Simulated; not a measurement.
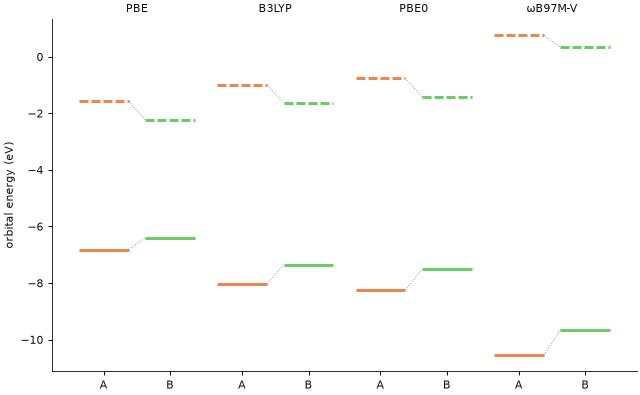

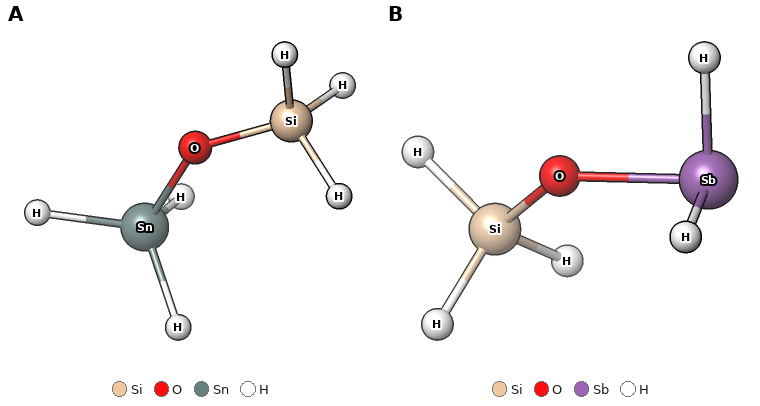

One change: A, SnSiH₆O (SMILES [SiH3][O][SnH3]), becomes B, SiSbH₅O (SMILES [SiH3][O][SbH2]). SnH₃ on O is replaced by SbH₂. HOMO (solid) and LUMO (dashed) computed in def2-TZVPP at PBE0-D4/def2-TZVP geometries, both minima by their frequencies, gas phase. Empty levels above zero depend strongly on the basis.

Q: What does the change do to HOMO and LUMO?

A: PBE: the HOMO rises by 0.42 eV, the LUMO falls by 0.65 eV, and the separation goes from 5.24 to 4.17 eV. B3LYP: the HOMO rises by 0.69 eV, the LUMO falls by 0.64 eV, and the separation goes from 7.04 to 5.72 eV. PBE0: the HOMO rises by 0.73 eV, the LUMO falls by 0.65 eV, and the separation goes from 7.49 to 6.10 eV. ωB97M-V: the HOMO rises by 0.89 eV, the LUMO falls by 0.43 eV, and the separation goes from 11.32 to 9.99 eV.

Q: Do the functionals agree on the effect?

A: They agree on the direction for both levels; the HOMO shift lies between 0.42 and 0.89 eV and the LUMO shift between −0.65 and −0.43 eV, while the separations themselves differ by up to 6.1 eV between functionals.

Note: core potentials past krypton; spin-orbit coupling is left out, and with Sn and Sb it can shift these values.
